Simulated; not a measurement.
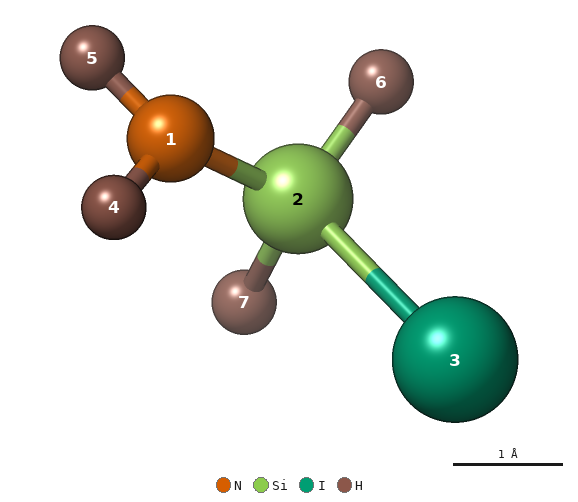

(Drawn from a calculation with the program.)

Geometry: atoms displaced at random (about 0.05 Å) from a stationary point of GFN2-xTB.

Q: Describe the coordination of atom 2.

A: Si2 has 4 neighbours (N1 at 1.64, I3 at 2.49, H6 at 1.40, H7 at 1.56 Å); the arrangement is tetrahedral.

The CCSD(T)/def2-TZVPP run behind this (7 atoms in its input) took 4.3 min on 4 threads (processor not recorded). The program was a development build.
